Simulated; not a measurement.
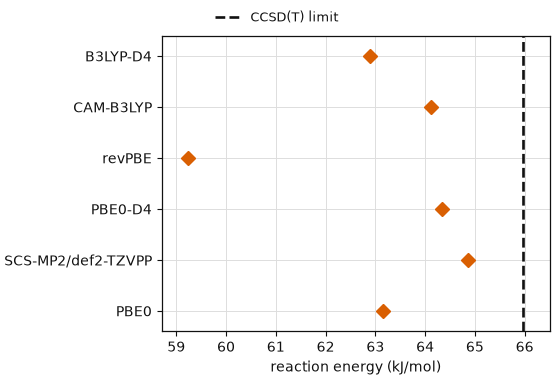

Electronic reaction energy of C₂H₈SeSi (C[SiH2][Se]C) + AlH₃S ([AlH2][SH]) → CH₅AlS (C[S][AlH2]) + CH₆SeSi (C[Se][SiH3]) (SMILES in brackets) at several levels (functionals in def2-TZVPP unless a basis is named), isolated molecules at PBE0-D4 triple-zeta geometries, minima by their frequencies, no zero-point or thermal terms. The line is frozen-core CCSD(T) at the basis limit (MP2 extrapolated from triple and quadruple zeta, plus CCSD(T) less MP2 in a smaller set). No dispersion term is added to CAM-B3LYP, revPBE and PBE0. The distance of SCS-MP2/def2-TZVPP to the limit includes basis error.

> Which level comes closest to the line (CCSD(T) limit), and which misses most?

Closest SCS-MP2/def2-TZVPP (64.9 kJ/mol), against 66.0 kJ/mol; farthest revPBE (59.2 kJ/mol).

> What range do the values span, the line included?

From 59.2 kJ/mol (revPBE) to 66.0 kJ/mol (CCSD(T) limit).

Known limits of this run: no scalar relativity up to krypton; outer-core shells are correlated without core-valence functions, which makes the correlated values less sure; one conformer of each flexible molecule.
